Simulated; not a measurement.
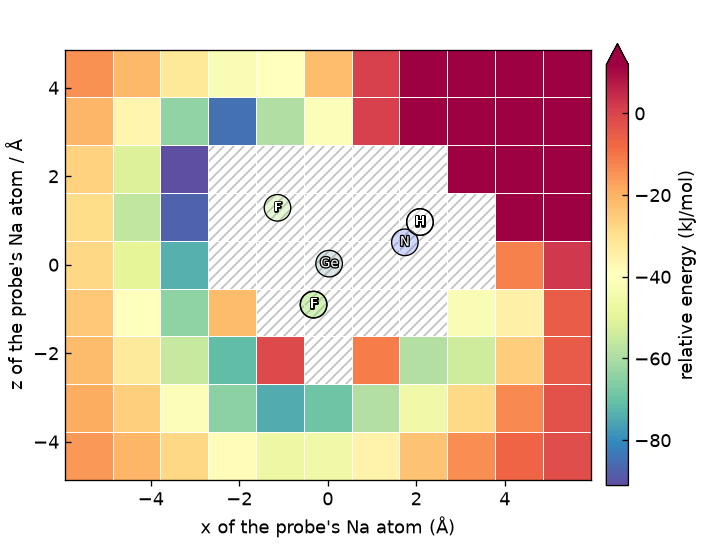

Energy landscape of F₃GeH₂N (SMILES [NH2][Ge]([F])([F])[F]) with the probe Na+. 
- The probe is moved over the plane through the molecule's long axis and the normal of its main plane.
- Coordinates scanned: (1) x of the probe's Na atom; (2) z of the probe's Na atom.
- Nothing is relaxed (molecule and probe rigid).
- Grid: 11 × 9 points. At 22 points there is no value (left out of the scan, as a rule where atoms come close).
- Points are written as (first, second).
- Energies: kJ/mol, counted from molecule and probe far apart, each relaxed in its own basis (no counterpoise correction).
- Energies and slopes of some neighbouring points disagree (a jump in structure or state, or too coarse a mesh).
- Theory: RKS PBE0-D4/def2-SVP.

In the figure: one coloured cell a grid point, labelled circles for the molecule's atoms, projected on the plane, one colour for all values above the top of the scale, hatched blanks where no value was computed. 

What does the map say about the system?

The lowest grid point is at (−3.24 Å, 2.16 Å) [nearest 1 F at 2.28 Å], −91 kJ/mol from molecule and probe far apart, each relaxed in its own basis (no counterpoise correction). The highest grid point, (3.24 Å, 2.16 Å) [nearest 2 H at 1.86 Å], lies 190 kJ/mol above the lowest.

The input of one point:

```yaml
crystal:
  periodic: [false, false, false]
  atoms:
    - { symbol: "N", position_ang: [1.743715, 0.001337, 0.503395] }
    - { symbol: Ge, position_ang: [0.031218, 4.0e-05, 0.022276] }
    - { symbol: F, position_ang: [-0.320912, 1.393373, -0.904943] }
    - { symbol: F, position_ang: [-0.318716, -1.394397, -0.90412] }
    - { symbol: F, position_ang: [-1.135305, -0.000353, 1.283392] }
    - { symbol: H, position_ang: [2.085569, -0.837532, 0.961486] }
    - { symbol: H, position_ang: [2.084087, 0.840126, 0.962728] }
    - { symbol: Na, position_ang: [-3.24, 0.0, 2.16] }
total_charge: 1
basis:
  gaussian: { orbitals: def2-SVP }
hamiltonian:
  xc: pbe0
  dispersion: d4
output:
  forces: true
```

Each point was launched as `dft run input.yaml --threads 1 --pin off --max-ram 2560MiB --backend cpu --events-out ev --progress --plain --runs-dir out`. Time for the 77 points that were run: 8.3 min on 1 thread of Arm Neoverse V2, with other jobs on the host.
